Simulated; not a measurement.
# Infrared lines of LuAs

LuAs (space group F4̄3m, No. 216), with a = 6.194 Å. The modes were computed with LDA by linear response (a plane-wave cutoff of 420 eV and 8 × 8 × 8 k-points), at the computed lattice constants. Each line is drawn with a width of 6 cm⁻¹, chosen for the plot; the lines are those of transverse modes, and the longitudinal ones of polar modes lie higher.

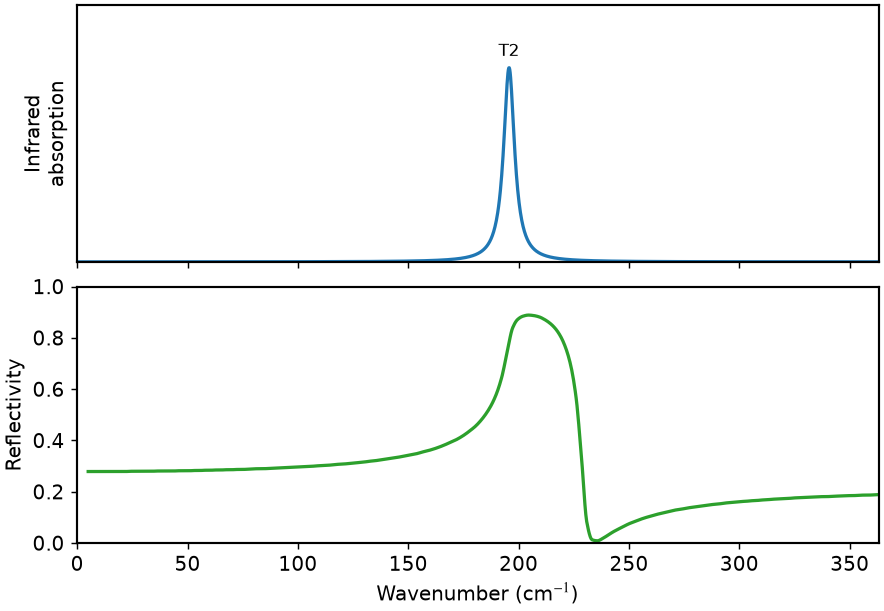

With two atoms in the primitive cell there are 3 optical modes. The two transverse ones lie at 195.7 cm⁻¹; the longitudinal one is lifted by its electric field. The vibrations raise the dielectric constant from 7.61 (electrons alone) to 10.48. By the Lyddane–Sachs–Teller relation the longitudinal partner of the single infrared mode then lies at 230 cm⁻¹. More than 80 % of the light is reflected from about 195 to 220 cm⁻¹: the reststrahlen band. The reflectivity treats each mode as an oscillator whose damping is assumed to be 2 % of its frequency.

The structure was drawn up for calculations; no measured crystal of this kind stands behind it.

The run (DFPT phonons, LDA, LuAs, 2 atoms, k-mesh 8×8×8, cutoff 420 eV) took 9.1 s on 1 × NVIDIA GB200 (shared by up to 2 runs) with 16 threads of Arm Neoverse V2, shared host.
